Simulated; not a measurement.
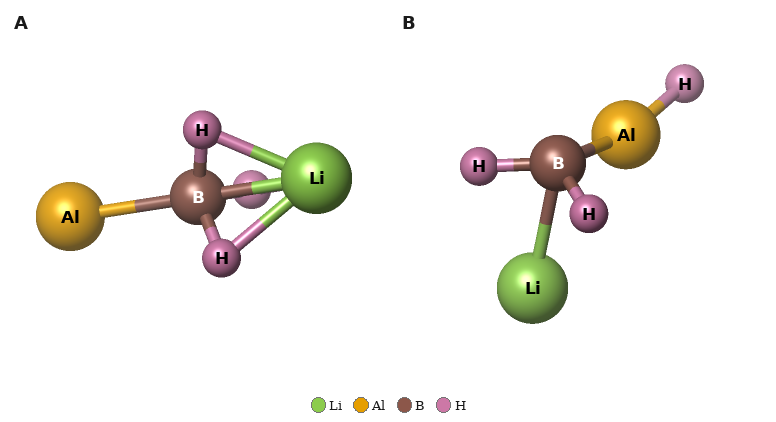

2 stationary structures of one formula. Geometries: PBE0-D4/def2-TZVP. Electronic energies: r2SCAN-D4/def2-TZVPP, without zero-point energy. No frequency run is at hand to confirm each as a minimum.

### Rank them by energy, lowest first.

A is lowest (C3v); B lies 16.4 kcal/mol above it (Cs).

Cost: of two timed runs behind this (r2SCAN-D4/def2-TZVPP), the shorter took 2.2 s of wall time and the longer 2.3 s, on 2 threads of Intel Xeon Platinum 8175M. Shared hosts; development build.
